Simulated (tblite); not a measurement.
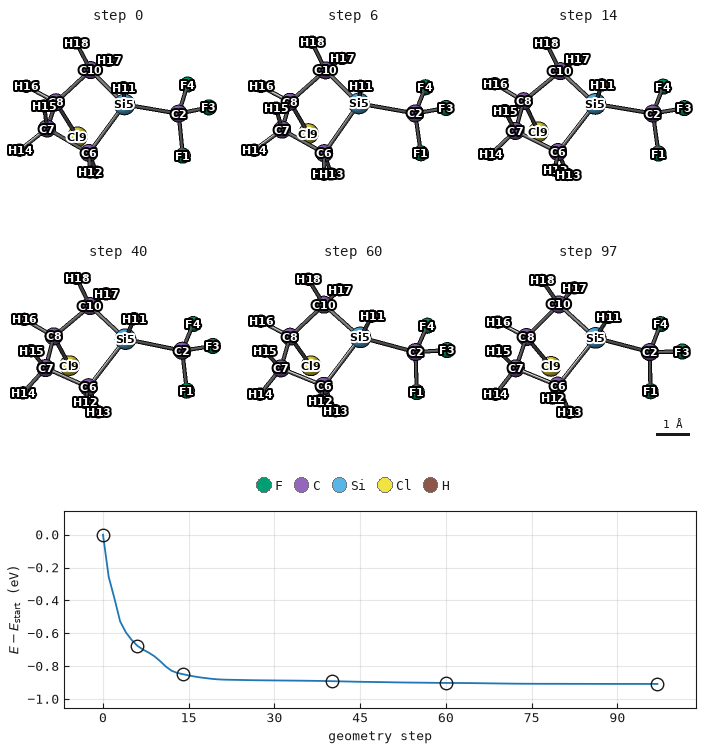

Frames of a relaxation of C₅H₈ClF₃Si, marked on the history of the run. A ball-and-stick model, seen at a tilt.

Level of theory: GFN2-xTB geometry optimisation, gas phase (tblite 0.8.0). 

Question: Describe the path.

Answer: After 97 geometry steps the energy has fallen by 0.908 eV. H15 moves most after the best rigid fit: 0.62 Å. By element the largest moves are H 0.62 Å, F 0.36 Å, C 0.29 Å, Cl 0.26 Å, Si 0.13 Å. Some distances before and after: C6–Cl9 2.731 → 3.120 Å, Si5–Cl9 3.277 → 3.402 Å, C2–Si5 1.836 → 1.955 Å, F1–C2 1.390 → 1.344 Å. Among the angles between lasting bonds that change: C2–Si5–H11 114.0° → 104.3°, C6–Si5–H11 108.7° → 118.3°, Si5–C6–C7 96.1° → 103.7°. Groups turn about Si5–C6 by about 25°, C6–C7 by about 20°. From step 0 to 6: Cl9 moves most (0.21 Å), energy −0.676 eV. From step 6 to 14: H atoms move most (0.23 Å), energy −0.173 eV. From step 14 to 40: H14 moves most (0.18 Å), energy −0.042 eV. From step 40 to 60: Cl9 moves most (0.21 Å), energy −0.011 eV. From step 60 to 97: Cl9 moves most (0.16 Å), energy −0.006 eV.

```json
{"step": "0", "E − E(0), eV": "0.0000"}
{"step": "1", "E − E(0), eV": "-0.2570"}
{"step": "2", "E − E(0), eV": "-0.3876"}
{"step": "3", "E − E(0), eV": "-0.5278"}
{"step": "4", "E − E(0), eV": "-0.5943"}
{"step": "5", "E − E(0), eV": "-0.6401"}
{"step": "6", "E − E(0), eV": "-0.6758"}
{"step": "7", "E − E(0), eV": "-0.6995"}
{"step": "8", "E − E(0), eV": "-0.7178"}
{"step": "9", "E − E(0), eV": "-0.7401"}
{"step": "10", "E − E(0), eV": "-0.7697"}
{"step": "15", "E − E(0), eV": "-0.8566"}
{"step": "19", "E − E(0), eV": "-0.8772"}
{"step": "24", "E − E(0), eV": "-0.8841"}
{"step": "28", "E − E(0), eV": "-0.8864"}
{"step": "33", "E − E(0), eV": "-0.8880"}
{"step": "37", "E − E(0), eV": "-0.8896"}
{"step": "42", "E − E(0), eV": "-0.8930"}
{"step": "47", "E − E(0), eV": "-0.8963"}
{"step": "51", "E − E(0), eV": "-0.8987"}
{"step": "56", "E − E(0), eV": "-0.9008"}
{"step": "60", "E − E(0), eV": "-0.9023"}
{"step": "65", "E − E(0), eV": "-0.9035"}
{"step": "70", "E − E(0), eV": "-0.9058"}
{"step": "74", "E − E(0), eV": "-0.9072"}
{"step": "79", "E − E(0), eV": "-0.9076"}
{"step": "83", "E − E(0), eV": "-0.9079"}
{"step": "88", "E − E(0), eV": "-0.9082"}
{"step": "92", "E − E(0), eV": "-0.9083"}
{"step": "97", "E − E(0), eV": "-0.9084"}
```

Timing: the GFN2-xTB geometry optimisation behind this (18 atoms in its input) took 1.6 s of wall time on one thread of Arm Neoverse N1, with a peak memory of 0.18 GiB. The host was shared with other jobs, which can slow a run.
